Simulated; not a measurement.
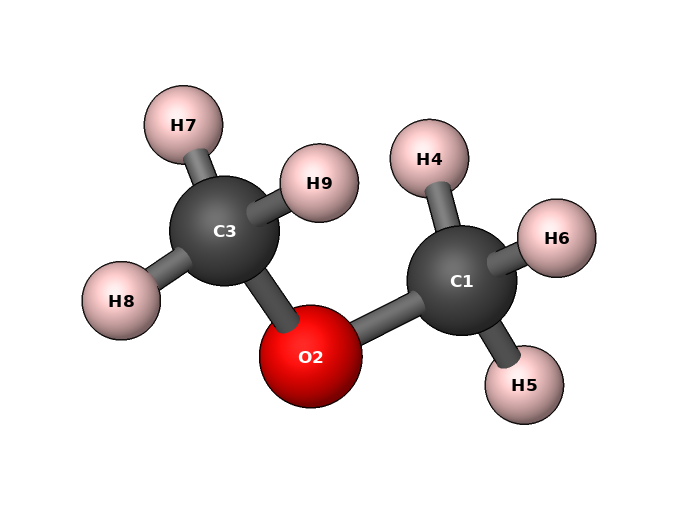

The questions are on Mulliken charges. Geometry: atoms displaced at random (about 0.04 Å) from a stationary point of PBE0-D4. Properties computed with RHF-CCSD(T), frozen core/def2-TZVPP.

Give the Mulliken charges atom by atom.

| atom | value (e) |
| --- | --- |
| C1 | −0.07 |
| O2 | −0.32 |
| C3 | −0.08 |
| H4 | 0.06 |
| H5 | 0.10 |
| H6 | 0.07 |
| H7 | 0.09 |
| H8 | 0.10 |
| H9 | 0.06 |

Mulliken values depend strongly on the basis set and can even reverse the polarity of a bond.

Run time: the CCSD(T)/def2-TZVPP run behind this (9 atoms in its input) took 4 min (wall time) on 2 threads (processor not recorded). The program was a development build.
